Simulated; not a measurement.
# Transmission over the surface Brillouin zone: Σ11(113) grain boundary in fcc Cu with B (interstitial)

Electrons pass Σ11(113) grain boundary in fcc Cu with B (interstitial) along the stacking direction (PBE). Each point is one wave vector in the plane, which is kept on the way through; one spin is counted, at the Fermi level. The mesh has 16 × 16 points. The cell repeats in the plane, so there is one such atom to every 22 Å².

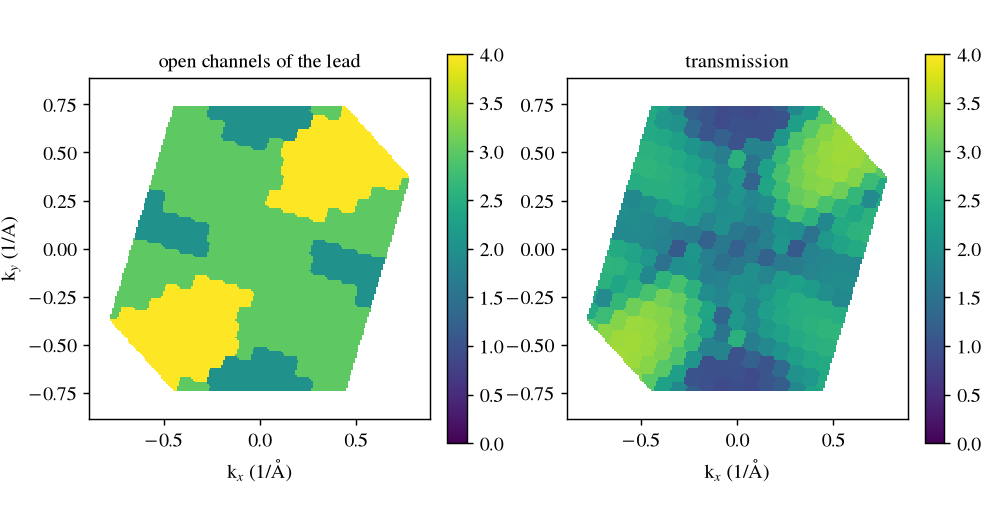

Averaged over the zone the lead offers 3.10 channels a cell and 2.2 pass, 71 %.

Unless a measurement is named, the values are calculated.

The run (SCF and transmission, PBE, Cu80B, 81 atoms, k-mesh 6×6×1, cutoff 420 eV) took 72 min on 4 threads of Arm Neoverse V2, shared host.
